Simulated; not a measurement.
## The H-GeGe-H chair bilayer (AA) between two gates

How do the bands of the H-GeGe-H chair bilayer (AA) follow a displacement field between two gates?

Calculated with an electronic-structure code; plane-wave DFT, PBE-D3(BJ), built-in PAW.

## 1. Set-up

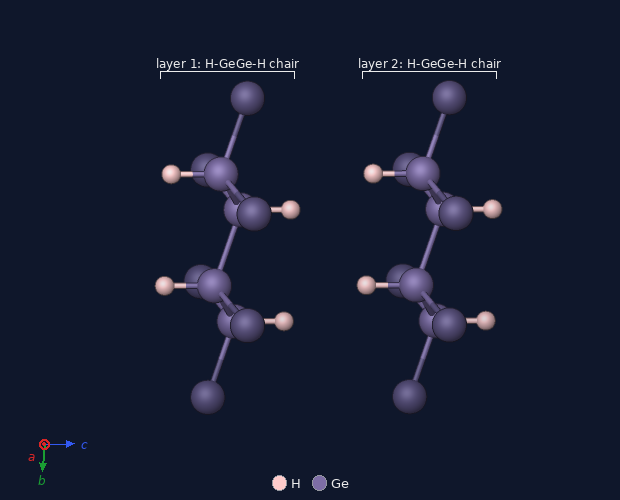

The cell as given, from the side, with the c axis across the page (hydrogen pink, germanium purple). 1×2×1 cells are drawn. Some periodic images of atoms are drawn too.

The cell holds 8 atoms: 4 H and 4 Ge. Its edges and angles: a = 3.960 Å, b = 3.960 Å, c = 50.840 Å, α = 90.0°, β = 90.0°, γ = 120.0°. Regions: layer 1: H-GeGe-H chair, 4 atoms (2 H and 2 Ge); layer 2: H-GeGe-H chair, 4 atoms (2 H and 2 Ge). Vacuum lies along c.

As a file:

```cif
data_structure
_symmetry_space_group_name_H-M 'P 1'
_symmetry_Int_Tables_number 1
_cell_length_a 3.9600
_cell_length_b 3.9600
_cell_length_c 50.8400
_cell_angle_alpha 90.000
_cell_angle_beta 90.000
_cell_angle_gamma 120.000
_cell_volume 690.44
loop_
_atom_site_label
_atom_site_type_symbol
_atom_site_fract_x
_atom_site_fract_y
_atom_site_fract_z
_atom_site_occupancy
H1 H 0.66667 0.33333 0.40224 1
Ge2 Ge 0.66667 0.33333 0.43194 1
Ge3 Ge 0.33333 0.66667 0.44768 1
H4 H 0.33333 0.66667 0.47738 1
H5 H 0.66667 0.33333 0.52262 1
Ge6 Ge 0.66667 0.33333 0.55232 1
Ge7 Ge 0.33333 0.66667 0.56806 1
H8 H 0.33333 0.66667 0.59776 1
```

## 2. Relaxation

The starting cell is a guess, so the in-plane lattice and the atoms are relaxed first, with the slab cut off from its images along the normal.

File input.yaml:

```yaml
crystal:
  lattice:
    - [3.96, 0.0, 0.0]
    - [-1.98, 3.429460599, 0.0]
    - [0.0, 0.0, 50.8399999975]
  atoms:
    - { symbol: H, position: [0.6666666667, 0.3333333333, 0.4022423289] }
    - { symbol: Ge, position: [0.6666666667, 0.3333333333, 0.4319433517] }
    - { symbol: Ge, position: [0.3333333333, 0.6666666667, 0.4476789929] }
    - { symbol: H, position: [0.3333333333, 0.6666666667, 0.4773800157] }
    - { symbol: H, position: [0.6666666667, 0.3333333333, 0.5226199843] }
    - { symbol: Ge, position: [0.6666666667, 0.3333333333, 0.5523210071] }
    - { symbol: Ge, position: [0.3333333333, 0.6666666667, 0.5680566483] }
    - { symbol: H, position: [0.3333333333, 0.6666666667, 0.5977576711] }
  periodic: [true, true, false]
kpoints:
  mp_grid: { grid: [12, 12, 1] }
hamiltonian:
  xc: pbe
  dispersion: d3bj
scf:
  occupations: { method: fermi_dirac, width: 0.05 }
  convergence: { dr2_threshold: 1.0e-09 }
relax:
  f_tol: 0.004
  max_steps: 90
  cell: {}
output:
  write_potential: true
  write_density: true
  volumetric_format: npy
```

On the command line:

```
dft run input.yaml --threads 4 --pin off --max-ram 8192MiB --backend cpu --events-out ev --progress --plain --runs-dir out
```

Numbers of over 12 decimals in the logs are rounded to 6 here.

Output:

```text
Warning: relax.cell: scf.convergence.dr2_threshold = 1e-9 eV is looser than the 2.01205421742e-10 eV advised for a relaxation that steers and ends on the stress (1e-10 eV for each atom of the cell: 8, times the square of relax.cell.stress_2d_tol = 0.05 N/m over 19.9 Å (the atoms' height at the walk's start and 5 Å past either face), 2.508e-2 GPa, over a crystal's default 0.05). What an SCF threshold leaves in a stress goes as its square root, and in the free energy as the threshold itself, and one threshold admits the most on a small cell: [figures from the program's tests cut] Set scf.convergence.dr2_threshold to 2.01205421742e-10 eV or tighter. [rest of the remark cut]
Engine: dft, x86_64-unknown-linux-gnu
Pseudopotentials: kind: paw
Pseudopotential: H, paw, valence charge 1, recommended cutoff 420 eV (normal), H.paw
Pseudopotential: Ge, paw, valence charge 14, recommended cutoff 420 eV (normal), Ge.paw
Functional definition: PBE
  parameter kappa = 0.804
  parameter beta = 0.066725
  exchange = pbe_x(kappa = kappa, mu = beta*pi^2/3)
  correlation = pbe_c(beta = beta)
Crystal: 8 atoms, lattice volume = 690.441 Å³
Basis set: ecut = 420 eV, 13669 PW (Γ), exchange–correlation on 54×54×720 points (8 copies of the dense FFT grid, shifted against one another)
Bands: 38, of which v1, the nominal top of the filled ones, is band 30 counted from 1 (29 counted from 0)
Symmetry: 12 space group operations
Space group: P-3m1 (ITA 164), of the structure as read, at distance tolerance 8.8e-5 Å
k-points: 19 of 144
Non-local potential: H, projectors of the file, l = 0: 2, l = 1: 1
Non-local potential: Ge, projectors of the file, l = 0: 2, l = 1: 2, l = 2: 3, l = 3: 1
PAW form: soft (Blöchl's): semilocal exchange-correlation on the pseudo side does not see the compensation charge
PAW one-centre angular grid: H, 110 points (default); XC on 64 Gauss nodes
PAW one-centre angular grid: Ge, 590 points (default); XC on 64 Gauss nodes
Initial density: superposition of atomic densities (neutral atoms: chi_scale 0, normalization atom), corrected by the library's trained network
Initial wavefunctions: pseudopotential atomic-orbital guess
Functional: x = pbe(κ = 0.804, μ = 0.219515), c = pbe(β = 0.066725)
SCF iter   1: F=—  HF=-17243.287164 eV  |F-HF|=—  |Δ(HF+E_count)|=         —  Δρ=6.69e-4  dr2=8.00e-3  ethr=1.77e-3  ⟨swp⟩=10.7  Hψ=3820  notcnv=0  defer=5
preconditioner: auto → Resta (q_TF=auto, 1.816 Å⁻¹)  ε∞=1.5  [insulator: Δε(μ)=1.391 eV  Ē_g=9.389 eV  σ=0.050 eV  W_gap=1.00  n_scr=28 (ndim 8)  ℏωp=6.3 eV  f_vac=0.777  D(μ)=0.00/eV (n_scr^D=0)  ε∞_Penn≈1.5  vacuum switching on, ρ_ref=6.4e-3 e/Å³]
SCF iter   2: F=—  HF=-17243.284101 eV  |F-HF|=—  |Δ(HF+E_count)|=   3.06e-3  Δρ=4.55e-4  dr2=3.00e-3  ethr=1.33e-5  ⟨swp⟩=3.1  Hψ=1740  notcnv=0  defer=46
SCF iter   3: F=—  HF=-17243.284343 eV  |F-HF|=—  |Δ(HF+E_count)|=   2.42e-4  Δρ=1.68e-4  dr2=7.63e-4  ethr=5.00e-6  ⟨swp⟩=2.2  Hψ=1293  notcnv=0  defer=46
SCF iter   4: F=—  HF=-17243.285067 eV  |F-HF|=—  |Δ(HF+E_count)|=   7.24e-4  Δρ=1.28e-4  dr2=1.84e-4  ethr=1.27e-6  ⟨swp⟩=2.7  Hψ=1301  notcnv=0  defer=46
SCF iter   5: F=—  HF=-17243.285205 eV  |F-HF|=—  |Δ(HF+E_count)|=   1.38e-4  Δρ=6.41e-5  dr2=2.32e-5  ethr=3.07e-7  ⟨swp⟩=3.2  Hψ=1367  notcnv=0  defer=46
SCF iter   6: F=—  HF=-17243.285141 eV  |F-HF|=—  |Δ(HF+E_count)|=   6.43e-5  Δρ=1.36e-5  dr2=1.02e-6  ethr=3.87e-8  ⟨swp⟩=2.2  Hψ=1269  notcnv=0  defer=46
SCF iter   7: F=—  HF=-17243.285158 eV  |F-HF|=—  |Δ(HF+E_count)|=   1.75e-5  Δρ=3.90e-6  dr2=6.73e-8  ethr=1.71e-9  ⟨swp⟩=2.9  Hψ=1402  notcnv=0  defer=45
SCF iter   8: F=—  HF=-17243.285159 eV  |F-HF|=—  |Δ(HF+E_count)|=   4.70e-7  Δρ=1.26e-6  dr2=7.68e-9  ethr=1.12e-10  ⟨swp⟩=2.9  Hψ=1346  notcnv=0  defer=45
SCF iter   9: F=-17243.285159 eV  HF=-17243.285159 eV  |F-HF|=5.32e-9  |Δ(HF+E_count)|=   1.26e-7  Δρ=2.77e-7  dr2=3.68e-10  ethr=1.67e-12  ⟨swp⟩=7.9  Hψ=5041  notcnv=0
SCF 1 converged in 9 iterations: F = -17243.285159 eV  dr2 = 3.68e-10
  greatest PAW one-centre occupation: 0.998 electrons in one spin orbital (limit 2), on the Ge atom at site 5 (counted from 0), in its partial waves of l = 2
relax step   1: F+E_penalty+E_count = -17243.28515909 eV  Δ(F+E_penalty+E_count) = +0.000e0 eV  max|allowed force component| = 7.476e-1 eV/Å  Δτ_max = 0.0000 Å  P = +2.136 N/m  Ω = 690.441 Å³  fix = [c, alpha, beta]  reactions: c +0.000 N/m  (9 SCF iters, accepted)
Crystal: 8 atoms, lattice volume = 711.550 Å³
Basis set: ecut = 420 eV, 13981 PW (Γ), exchange–correlation on 54×54×720 points (8 copies of the dense FFT grid, shifted against one another)
Initial density: handed on by an earlier stage of this run
Initial wavefunctions: those handed on with the density
iter 1 solved again at ethr=6.30e-4 eV; its pass at ethr=3.10e-3 eV (dr2=3.78e-1 eV) is discarded
SCF iter   1: F=—  HF=-17243.432007 eV  |F-HF|=—  |Δ(HF+E_count)|=         —  Δρ=9.25e-3  dr2=3.94e-1  ethr=6.30e-4  ⟨swp⟩=2.1  Hψ=4063  notcnv=0
preconditioner: auto → Resta (q_TF=auto, 1.807 Å⁻¹)  ε∞=1.4  [insulator: Δε(μ)=1.112 eV  Ē_g=9.285 eV  σ=0.050 eV  W_gap=1.00  n_scr=34 (ndim 8)  ℏωp=6.2 eV  f_vac=0.787  D(μ)=0.00/eV (n_scr^D=0)  ε∞_Penn≈1.4  vacuum switching on, ρ_ref=6.3e-3 e/Å³]
SCF iter   2: F=—  HF=-17243.395255 eV  |F-HF|=—  |Δ(HF+E_count)|=   3.68e-2  Δρ=3.73e-3  dr2=1.09e-1  ethr=6.30e-4  ⟨swp⟩=4.5  Hψ=1307  notcnv=0  defer=2
SCF iter   3: F=—  HF=-17243.387856 eV  |F-HF|=—  |Δ(HF+E_count)|=   7.40e-3  Δρ=2.56e-3  dr2=6.08e-2  ethr=1.82e-4  ⟨swp⟩=4.5  Hψ=1588  notcnv=0  defer=15
SCF iter   4: F=—  HF=-17243.379703 eV  |F-HF|=—  |Δ(HF+E_count)|=   8.15e-3  Δρ=2.48e-4  dr2=4.37e-4  ethr=1.01e-4  ⟨swp⟩=3.4  Hψ=1143  notcnv=0  defer=29
SCF iter   5: F=—  HF=-17243.379580 eV  |F-HF|=—  |Δ(HF+E_count)|=   1.23e-4  Δρ=8.63e-5  dr2=6.47e-5  ethr=7.29e-7  ⟨swp⟩=3.0  Hψ=1363  notcnv=0  defer=29
SCF iter   6: F=—  HF=-17243.379505 eV  |F-HF|=—  |Δ(HF+E_count)|=   7.53e-5  Δρ=2.91e-5  dr2=5.14e-6  ethr=1.08e-7  ⟨swp⟩=2.6  Hψ=1291  notcnv=0  defer=29
SCF iter   7: F=—  HF=-17243.379523 eV  |F-HF|=—  |Δ(HF+E_count)|=   1.86e-5  Δρ=6.72e-6  dr2=1.93e-7  ethr=8.56e-9  ⟨swp⟩=2.9  Hψ=1066  notcnv=0  defer=29
SCF iter   8: F=—  HF=-17243.379523 eV  |F-HF|=—  |Δ(HF+E_count)|=   1.44e-7  Δρ=1.44e-6  dr2=1.10e-8  ethr=3.21e-10  ⟨swp⟩=2.7  Hψ=1389  notcnv=0  defer=29
SCF iter   9: F=—  HF=-17243.379523 eV  |F-HF|=—  |Δ(HF+E_count)|=   6.02e-8  Δρ=4.69e-7  dr2=2.33e-9  ethr=1.67e-12  ⟨swp⟩=10.2  Hψ=4700  notcnv=0
[...]
relax step  11: F+E_penalty+E_count = -17243.43874482 eV  Δ(F+E_penalty+E_count) = -1.885e-5 eV  max|allowed force component| = 3.385e-5 eV/Å  Δτ_max = 0.0002 Å  P = -0.001 N/m  Ω = 720.688 Å³  energy of the carried Pulay correction = -2.948e-3 eV  fix = [c, alpha, beta]  reactions: c -0.000 N/m  (5 SCF iters, accepted)
Basis set: ecut = 420 eV, 14089 PW (Γ), exchange–correlation on 60×60×720 points (8 copies of the dense FFT grid, shifted against one another)
Initial wavefunctions: pseudopotential atomic-orbital guess (no wavefunctions were taken with the density)
iter 1 solved again at ethr=5.91e-7 eV; its pass at ethr=3.10e-3 eV (dr2=3.55e-4 eV) is discarded
SCF iter   1: F=—  HF=-17243.382380 eV  |F-HF|=—  |Δ(HF+E_count)|=         —  Δρ=4.93e-4  dr2=6.65e-5  ethr=5.91e-7  ⟨swp⟩=4.2  Hψ=6045  notcnv=0
preconditioner: auto → Resta (q_TF=auto, 1.803 Å⁻¹)  ε∞=1.5  [insulator: Δε(μ)=0.973 eV  Ē_g=9.216 eV  σ=0.050 eV  W_gap=1.00  n_scr=46 (ndim 8)  ℏωp=6.2 eV  f_vac=0.797  D(μ)=0.00/eV (n_scr^D=0)  ε∞_Penn≈1.5  vacuum switching on, ρ_ref=6.2e-3 e/Å³]
SCF iter   2: F=—  HF=-17243.420588 eV  |F-HF|=—  |Δ(HF+E_count)|=   3.82e-2  Δρ=2.47e-4  dr2=2.95e-5  ethr=1.11e-7  ⟨swp⟩=2.9  Hψ=1147  notcnv=0
SCF iter   3: F=—  HF=-17243.434622 eV  |F-HF|=—  |Δ(HF+E_count)|=   1.40e-2  Δρ=1.27e-4  dr2=1.02e-5  ethr=4.92e-8  ⟨swp⟩=2.9  Hψ=1123  notcnv=0
SCF iter   4: F=—  HF=-17243.440154 eV  |F-HF|=—  |Δ(HF+E_count)|=   5.53e-3  Δρ=5.37e-5  dr2=1.66e-6  ethr=1.70e-8  ⟨swp⟩=3.1  Hψ=1113  notcnv=0  defer=4
SCF iter   5: F=—  HF=-17243.441699 eV  |F-HF|=—  |Δ(HF+E_count)|=   1.54e-3  Δρ=1.67e-5  dr2=2.43e-7  ethr=2.77e-9  ⟨swp⟩=2.9  Hψ=1037  notcnv=0  defer=10
SCF iter   6: F=—  HF=-17243.441959 eV  |F-HF|=—  |Δ(HF+E_count)|=   2.61e-4  Δρ=2.97e-6  dr2=7.96e-9  ethr=4.05e-10  ⟨swp⟩=3.7  Hψ=1380  notcnv=0  defer=12
SCF iter   7: F=—  HF=-17243.441979 eV  |F-HF|=—  |Δ(HF+E_count)|=   1.95e-5  Δρ=4.61e-7  dr2=1.21e-9  ethr=1.33e-11  ⟨swp⟩=3.9  Hψ=1396  notcnv=0  defer=13
iter 8 met the thresholds in force, and the SCF goes on: an eigenvalue changes by 1.08 meV, over its tolerance of 1.06 meV (output.eigenvalues, Limitations)
SCF iter   8: F=-17243.441980 eV  HF=-17243.441980 eV  |F-HF|=3.82e-8  |Δ(HF+E_count)|=   9.47e-7  Δρ=1.36e-7  dr2=1.51e-10  ethr=1.67e-12  ⟨swp⟩=18.5  Hψ=5090  notcnv=0
iter 9 met the thresholds in force, and the SCF goes on: an eigenvalue changes by 1.20 meV, over its tolerance of 1.01 meV (output.eigenvalues, Limitations)
SCF iter   9: F=-17243.441980 eV  HF=-17243.441980 eV  |F-HF|=7.48e-9  |Δ(HF+E_count)|=   3.09e-8  Δρ=2.70e-8  dr2=1.02e-11  ethr=1.00e-12  ⟨swp⟩=6.0  Hψ=3833  notcnv=0
Mixer restart at iter 9: flushing history
SCF iter  10: F=-17243.441980 eV  HF=-17243.441980 eV  |F-HF|=1.06e-10  |Δ(HF+E_count)|=   7.17e-9  Δρ=3.51e-8  dr2=5.15e-11  ethr=1.00e-12  ⟨swp⟩=6.8  Hψ=3629  notcnv=0
SCF 12 converged in 10 iterations: F = -17243.441980 eV  dr2 = 5.15e-11
relax step  12: F+E_penalty+E_count = -17243.44197967 eV  Δ(F+E_penalty+E_count) = -3.235e-3 eV  max|allowed force component| = 7.698e-4 eV/Å  Δτ_max = 0.0000 Å  P = +0.020 N/m  Ω = 720.688 Å³  fix = [c, alpha, beta]  reactions: c +0.000 N/m  stress off target by 1.98e-2 N/m on what of the cell is left free  SCF on the basis re-selected at this cell (its energy is not comparable with the rows above)  (10 SCF iters)
basis re-selected at this cell: Δ(F+E_penalty+E_count) = -3.235e-3 eV, ΔP = +0.021 N/m vs the last step (what re-selecting the basis moved, of the pressure what is left beyond the Pulay correction that the steps carried, after the strain that the cell walked since its last selection, with what the two solves' SCF thresholds leave and, on support functions, any second-order correction that the steps lacked; it is no measure of the basis error at this ecutwfc). The dense FFT grid was sized anew with the basis: this SCF ran on 30×30×360 points, the steps before it on 27×27×360, so part of this shift can come from that change (see relax.cell in the input reference). [rest of the remark cut]
WARN: The output density's exchange-correlation potential varies sharply where the density is thin. Do not read a vacuum level from v_tot or v_xc, or from such a field of the output density. On a cell that repeats whose density bears no net charge and no dipole along the vacuum's axis use v_es (v_loc + v_h of the components); under efield.dipole_correction with no amplitude use v_es + v_field, which holds any externa [...]
SCF converged after 10 iterations
an eigenvalue changed by more than its tolerance at an iteration that met the thresholds in force, so the SCF went on 2 times, its first undamped step at iteration 9: the last check found none over its tolerance
Free energy (F): -17243.441980 eV
Harris-Foulkes:  -17243.441980 eV  (|F-HF|=1.06e-10)
Internal energy: -17243.441978 eV  (E = F + TS)
E sigma→0 (E₀):  -17243.441979 eV
Entropy (-TS):   -0.000002 eV (-0.000 meV/atom)
Fermi energy:    -4.377685 eV
--- Per-component energies (eV) ---
  E_band       = -1346.881424
  E_kinetic    = 497.270452
  E_local      = -236436.395476  (includes V_loc(G=0)·N_el)
  E_nonlocal   = 1683.413947
  E_hartree    = 117235.591991
  E_xc         = -336.142824
  E_vxc        = -302.026736  (∫ρ·V_xc dr)
  E_paw        = -8084.835115  (= ΣΔE_a)
  E_vpaw       = -1260.325157  (= ΣTr[D̂ρ^β])
  E_aug_tail   = -0.003768  (compensation charges beyond the density's cutoff)
  E_ewald      = 108198.521273
  E_disp       = -0.862459  (pairwise vdW)
  E_smearing   = -0.000002  (= −TS)
  E_closure    = 0.000000  (closes the sum)
  Σ components = -17243.441980   (vs F -17243.441980, Δ=0.00e0)
--- Forces (eV/Å), atoms counted from 1 ---
  atom   1  H     -0.00000000     0.00000000     0.00069365
  atom   2  Ge     0.00000000    -0.00000000    -0.00053784
  atom   3  Ge     0.00000000     0.00000000     0.00049835
  atom   4  H      0.00000000    -0.00000000    -0.00076981
  atom   5  H     -0.00000000     0.00000000     0.00076981
  atom   6  Ge     0.00000000    -0.00000000    -0.00049835
  atom   7  Ge     0.00000000     0.00000000     0.00053784
  atom   8  H     -0.00000000    -0.00000000    -0.00069365
  max |Σ_I F_I| component: 3.69e-17 eV/Å
--- 2D stress c σ (N/m, compression-positive) ---
        0.019818      -0.000000      -0.000000
       -0.000000       0.019818      -0.000000
       -0.000000      -0.000000       0.000000
  P = ½ c Tr σ = 0.0198 N/m
--- Band table (eV; the first three rows and the last of 19) ---
  k-point 0: bands = [... 26 lower, -4.9470, -4.9470, -4.8943, -4.8943, -3.9166, -3.6355, -1.0494, -0.7900, ... 4 higher]
  k-point 1: bands = [... 26 lower, -5.8250, -5.6827, -5.1054, -5.0507, -3.0632, -2.9325, -1.1330, -0.9637, ... 4 higher]
  k-point 2: bands = [... 26 lower, -6.9634, -6.5639, -5.4684, -5.4102, -2.5344, -2.3908, -1.0732, -0.7363, ... 4 higher]
  k-point 18: bands = [... 26 lower, -8.2128, -8.1248, -7.7247, -7.7247, -1.1158, -0.9118, -0.9118, -0.0580, ... 4 higher]
  the weakly bound empty levels are not read free of the cell's end (no_gap_told)
--- Relaxed structure (11 steps of the walk, 10 accepted, 1 SCFs on fresh bases) ---
  F+E_penalty+E_count = -17243.44197967 eV   max|allowed force component| = 7.698e-4 eV/Å   (the final SCF, on the basis selected at the relaxed cell)
  cell:  # Å, volume = 720.6883 Å³
    - [4.045811, 0.0, 0]
    - [-2.022906, 3.503775, 0]
    - [0, 0, 50.8399999975]
  atoms:
    - { symbol: H, position: [0.666667, 0.333333, 0.414490] }
    - { symbol: Ge, position: [0.666667, 0.333333, 0.444990] }
    - { symbol: Ge, position: [0.333333, 0.666667, 0.459467] }
    - { symbol: H, position: [0.333333, 0.666667, 0.489895] }
    - { symbol: H, position: [0.666667, 0.333333, 0.510105] }
    - { symbol: Ge, position: [0.666667, 0.333333, 0.540533] }
    - { symbol: Ge, position: [0.333333, 0.666667, 0.555010] }
    - { symbol: H, position: [0.333333, 0.666667, 0.585510] }
```

The job ended after 80 s (4 threads of Intel Xeon Platinum 8488C (Sapphire Rapids), shared host; peak memory 1.5 GiB; 5.2 min of CPU time).

Relaxation path:

```csv
step,energy less that of the first step (eV),largest force component (eV/Å),volume (Å³)
1,0.0000,0.7476,690.44
2,-0.0944,0.2133,711.55
3,-0.1218,0.0938,723.04
4,-0.1435,0.1016,725.18
5,-0.1519,0.0550,722.05
6,-0.1507,0.1422,714.92
7,-0.1532,0.0082,721.23
8,-0.1535,0.0175,719.21
9,-0.1536,0.0090,720.66
10,-0.1536,0.0049,720.85
11,-0.1536,0.0000,720.69
12*,-0.1568,0.0008,720.69
```

Relaxation steps marked * repeat the geometry before them on a plane-wave basis chosen anew for their cell, so energy and pressure can jump there. Relaxation step 6 was tried and not accepted.

Forces are held to the 12 operations that the run works with; a distortion that breaks them can't arise in this run.

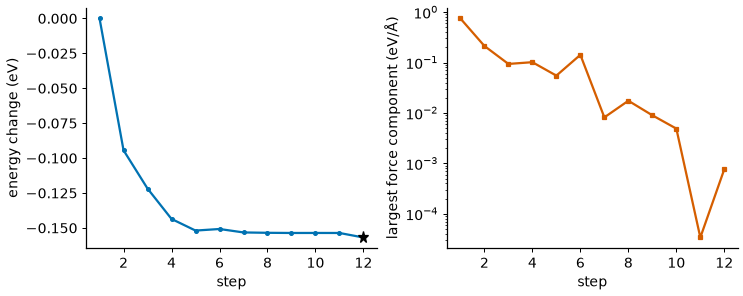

Energy and largest force along the relaxation. Stars mark steps on a basis chosen anew.

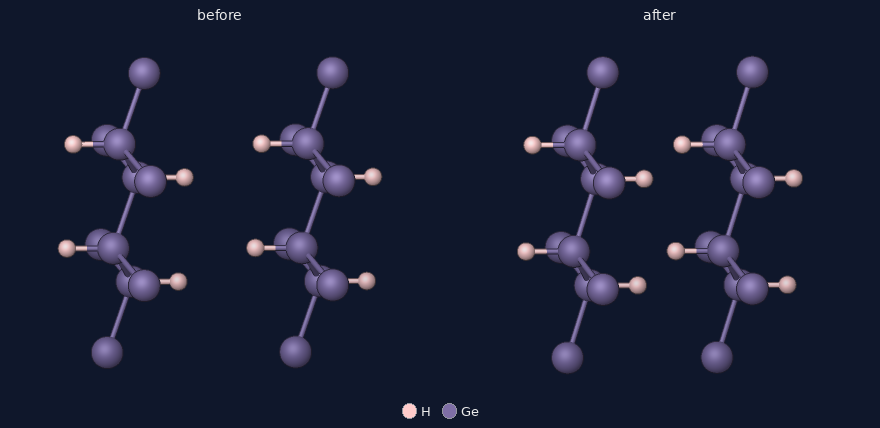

The structure before and after the relaxation, drawn at the same scale.

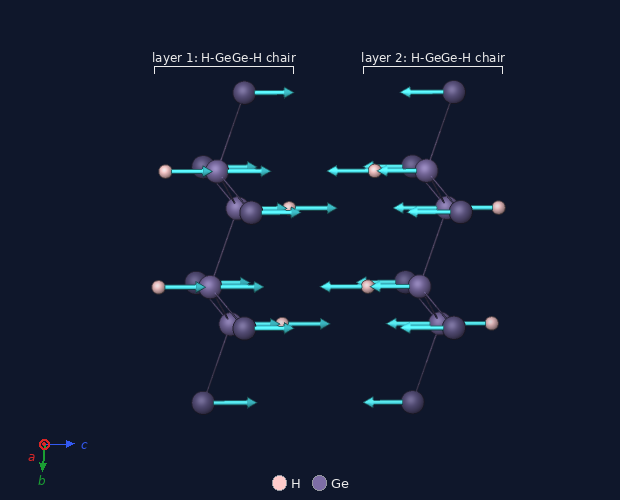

Displacements in the relaxation, exaggerated, measured against the changing cell; the longest in the cell stands for 0.66 Å. 1×2×1 cells are drawn. Some periodic images of atoms are drawn too.

```csv
cell as run,before,after,change
a (Å),3.960,4.046,+2.2 %
b (Å),3.960,4.046,+2.2 %
```

The atoms that moved most (Å, along periodic axes as changes of fractional coordinates times the final cell, across vacuum about the mean position):

| atom | dx | dy | dz | length |
| --- | --- | --- | --- | --- |
| Ge2 | 0.000 | 0.000 | 0.663 | 0.663 |
| Ge7 | 0.000 | 0.000 | -0.663 | 0.663 |
| H4 | 0.000 | 0.000 | 0.636 | 0.636 |
| H5 | 0.000 | 0.000 | -0.636 | 0.636 |
| H1 | 0.000 | 0.000 | 0.623 | 0.623 |
| H8 | 0.000 | 0.000 | -0.623 | 0.623 |
| Ge6 | 0.000 | 0.000 | -0.599 | 0.599 |
| Ge3 | 0.000 | 0.000 | 0.599 | 0.599 |

The lattice constant a goes from 3.960 to 4.046 Å.

(Part 1 of 3 ends here.)

[Logs are printed without paths, hosts, clocks, repeated set-up lines and the standing remarks that a program may print on its own settings, such as how far it seeks lower states.]

[Hosts, paths, dates, database ids (printed as entryN), source tags and the programs' standing remarks are cut or masked in the printed files.]

[Maps of the electrostatic potential energy from the program leave out the sawtooth potential of an applied field or a dipole correction, so their vacuum need not be flat; planar profiles and work functions include it.]
